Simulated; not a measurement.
# Distances in 63SiO₂–14B₂O₃–11Na₂O–11CaO (mol %) glass

A 63SiO₂–14B₂O₃–11Na₂O–11CaO (mol %) glass at 2.49 g/cm³. The cell comes from a melt at 3000 K, run with Guillot and Sator's pair potential (2007) with the boron terms of Wang and co-workers (2018) and cooled to 300 K at 300 K/ps; the structure is a snapshot at 300 K. g(r) compares the number of pairs at each distance with that of a uniform spread of atoms; distances are smeared by 0.07 Å. Other pairs aren't drawn.

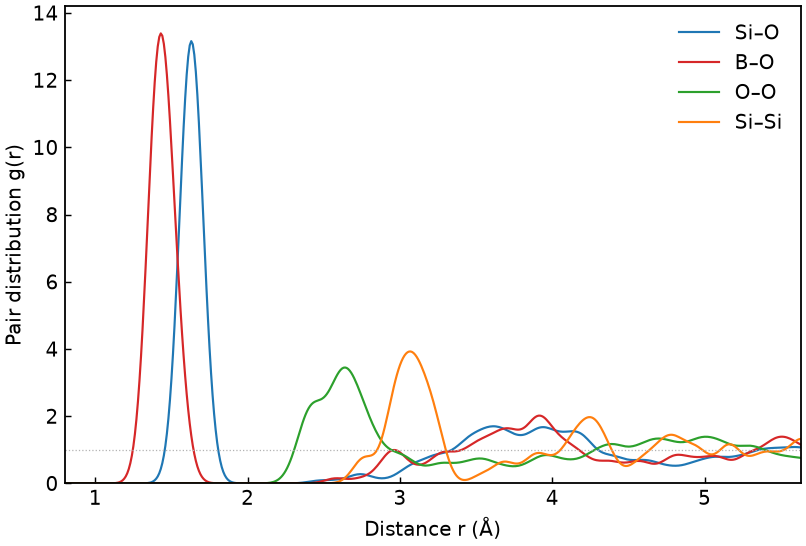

The Si–O bonds average 1.64 Å, with a spread of 0.03 Å, and no Si–O pair lies between 1.73 and 2.47 Å, so neighbours can be counted without a choice of cutoff: every Si atom has four. The B–O bonds average 1.45 Å, with a spread of 0.05 Å, and no B–O pair lies between 1.58 and 2.57 Å, so neighbours can be counted without a choice of cutoff: 3.60 for each B atom on average. Beyond 5.6 Å, half the width of the box, the cell's own copies would show.

Unless a measurement is named, the values are calculated.

Run time: 11 s on 4 threads of Intel Xeon Platinum 8375C at 2.90GHz (Ice Lake), shared host (SCF, PBE, Na8Ca4Si22B10O67, 111 atoms, k-mesh 1×1×1, cutoff 420 eV).
